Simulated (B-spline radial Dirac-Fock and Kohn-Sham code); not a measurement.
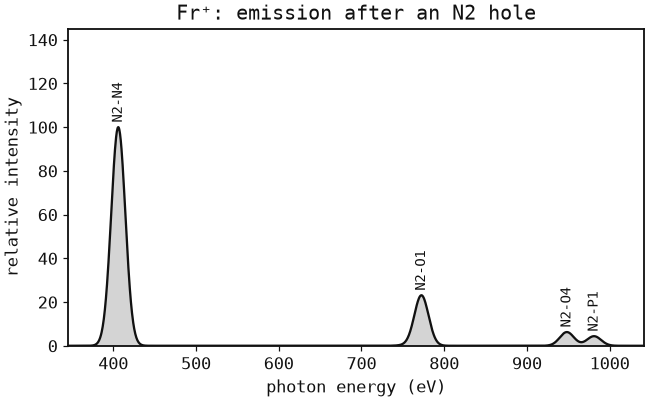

X-ray emission lines that fill an N2 (4p1/2) hole, broadened by a Gaussian of 20 eV full width. System: francium in charge state +1 (Fr⁺), configuration [Rn], inside a Watson sphere of charge −1 and radius 1.6 Å that stands in for a crystal. Level of theory: independent-particle rates on relativistic LDA orbitals of the hole state (multipoles to L = 3), energies from Dirac–Fock ΔSCF; calculated with a B-spline radial code. Widths ruled by Coster–Kronig decay come out up to twice the measured ones in this model.

### What multipole carries the N2-N6 line?

E2; it is forbidden as an electric dipole and holds 0.14 % of the emission.

### What are the natural width, lifetime and fluorescence yield of the N2 hole?

Width 13.4 eV, lifetime 0.0492 fs, fluorescence yield 4.01 × 10⁻⁴.
